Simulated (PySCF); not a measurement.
## Excited-state calculation of C3H11FGaN

The run: excited-state calculation of C3H11FGaN. Method and program: TDDFT wB97X/LANL2DZ, vertical, gas phase, core orbitals frozen in the response (PySCF 2.14.0).

Some settings of this run were made unusual or wrong on purpose. The geometry comes from this level: GFN2-xTB.

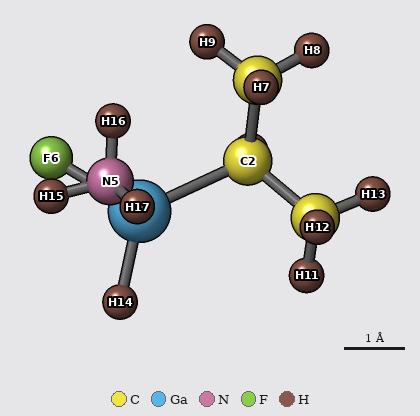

*The structure (ball-and-stick view, seen at a tilt; atoms are numbered from 1 in the order of the input). Sticks mark near contacts.*

### Input
```
{"job": {"kind": "uv", "xc": "wB97X", "basis": "LANL2DZ", "nstates": 12, "ntriplets": 2, "tda": false, "scf": {"guess": "1e", "max_cycle": 72}}, "charge": 0, "multiplicity": 1}
C     -0.882317    -1.457483     0.013911
C     -0.910424    -0.103676    -0.698585
C     -1.840706     0.880619     0.010784
Ga     0.983024     0.690146    -0.850006
N      2.118432     0.168724     0.998157
F      2.234331    -0.246454    -1.699697
H     -0.587776    -1.339299     1.058454
H     -1.864488    -1.931970    -0.006962
H     -0.170893    -2.125924    -0.475189
H     -1.308580    -0.274191    -1.708777
H     -1.828861     1.847203    -0.495587
H     -1.521904     1.037461     1.041934
H     -2.866867     0.509533     0.022432
H      1.348573     2.206938    -0.920669
H      3.066054     0.390028     0.695789
H      2.070609    -0.843150     1.102508
H      1.954797     0.603524     1.901594
```

The first line tells a small driver script what to run in PySCF; the rest is the geometry in Å.

Run on 1 CPU thread, shared host.

Launched with:
```bash
OMP_NUM_THREADS=1 python <driver script> task.json out
```

### What the program printed
```
final grid: 128608 points
cycle   1  E = -238.2011474684  dE =  8.991e+00  |g| = 7.059e+00  |ddm| = 6.407e+01
cycle   2  E = -225.6248971516  dE =  1.258e+01  |g| = 6.600e+00  |ddm| = 6.423e+01
cycle   3  E = -233.8736311870  dE = -8.249e+00  |g| = 7.190e+00  |ddm| = 2.934e+01
cycle   4  E = -275.9019605888  dE = -4.203e+01  |g| = 2.423e+00  |ddm| = 2.493e+01
cycle   5  E = -276.9461176062  dE = -1.044e+00  |g| = 1.470e+00  |ddm| = 2.941e+00
cycle   6  E = -277.4864288756  dE = -5.403e-01  |g| = 5.177e-01  |ddm| = 1.256e+00
cycle   7  E = -277.5777309123  dE = -9.130e-02  |g| = 2.592e-01  |ddm| = 1.051e+00
cycle   8  E = -277.5923651779  dE = -1.463e-02  |g| = 5.451e-02  |ddm| = 2.412e-01
cycle   9  E = -277.5937075845  dE = -1.342e-03  |g| = 1.118e-02  |ddm| = 1.276e-01
cycle  10  E = -277.5937628238  dE = -5.524e-05  |g| = 4.636e-03  |ddm| = 2.814e-02
cycle  11  E = -277.5937714405  dE = -8.617e-06  |g| = 1.175e-03  |ddm| = 9.696e-03
cycle  12  E = -277.5937722563  dE = -8.159e-07  |g| = 1.659e-04  |ddm| = 4.256e-03
cycle  13  E = -277.5937722760  dE = -1.965e-08  |g| = 6.249e-05  |ddm| = 6.960e-04
cycle  14  E = -277.5937722778  dE = -1.762e-09  |g| = 1.761e-05  |ddm| = 1.703e-04
cycle  15  E = -277.5937722779  dE = -1.672e-10  |g| = 5.122e-06  |ddm| = 5.911e-05
converged SCF energy = -277.5937722779

Static polarisability (au): isotropic 60.019, principal 53.789 57.840 68.428

Singlet excitations
state   eV       nm        f      main configurations
  1   6.6935    185.2   0.00739   H->L 0.91
  2   7.8782    157.4   0.01999   H->L+1 0.85
  3   8.1322    152.5   0.32681   H->L+2 0.93
  4   8.6600    143.2   0.12151   H-1->L 0.90
  5   9.2156    134.5   0.09846   H-1->L+1 0.56, H-4->L 0.21
  6   9.2731    133.7   0.02751   H-4->L 0.32, H-4->L+1 0.28, H-2->L 0.12
  7   9.5314    130.1   0.02340   H-5->L 0.67, H-5->L+1 0.11
  8   9.6250    128.8   0.00561   H->L+3 0.60
  9   9.7645    127.0   0.01930   H-2->L 0.69, H-4->L 0.09
 10   9.8607    125.7   0.08196   H-4->L+1 0.28, H-5->L 0.13, H-4->L 0.10
 11   9.9623    124.5   0.00629   H-3->L 0.69
 12  10.0205    123.7   0.14632   H-1->L+2 0.57

Triplet excitations (Tamm-Dancoff, eV): 6.4288 6.7964
```

### What the run reported

```tsv
quantity	value
outcome	converged
total energy	−277.593772 hartree
HOMO	−8.95 eV
LUMO	2.71 eV
dipole moment	5.11 D
mean polarisability	60.02 a.u.
lowest singlet excitation	6.69 eV
wall time	15 s
peak memory	0.53 GiB
```

### Diagnosis

Some settings of this run were drawn to be unusual or wrong. It converged; results that depend on the unusual settings are not reference values. Spin–orbit coupling is left out, which matters for the heavy atoms.

Hardware used: one thread of Intel Xeon Gold 6455B. The machine was shared with other jobs.
